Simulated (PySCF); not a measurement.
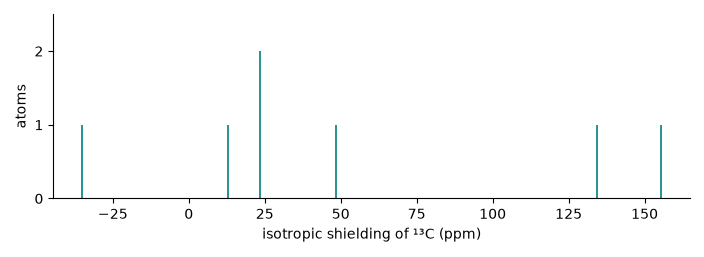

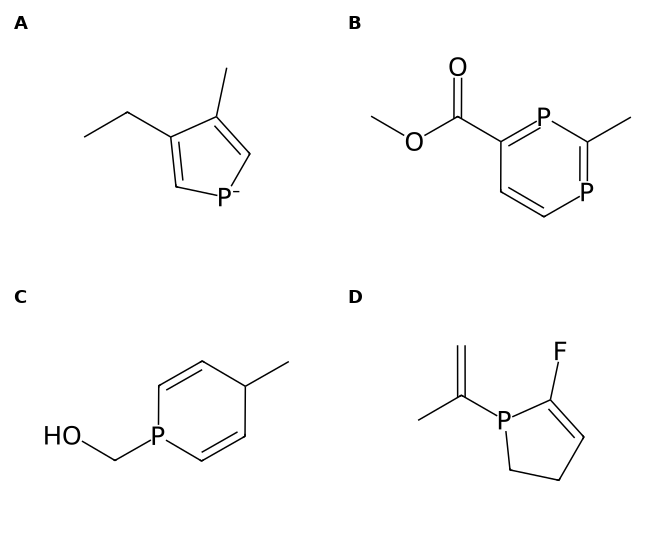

The sticks are computed shieldings of one of the molecules, for one fixed geometry (GFN2-xTB) with near-equal lines merged to their mean. Low shielding means a high chemical shift. Method: GIAO PBE0/pcSseg-1 NMR shielding, non-relativistic, gas phase (PySCF 2.14.0).

### Which molecule gives this pattern?

B, `COC(=O)c1ccpc(C)p1`. Its 7 C atoms give lines at −35.1, 12.9, 23.4 (2 atoms), 48.6, 134.4, 155.4 ppm.

The geometry is semi-empirical. Around P such bond lengths and angles can be off by a tenth of an ångström or more and by several degrees, and values that hang on the shape move with them.

Run times: 4 timed runs behind this (PBE0/pcSseg-1 NMR shielding; inputs of 18 to 20 atoms) took 29 to 49 s of wall time each, on one thread of Arm Neoverse V1 or Arm Neoverse V2 (where recorded). Some hosts were shared, so the times are rough.
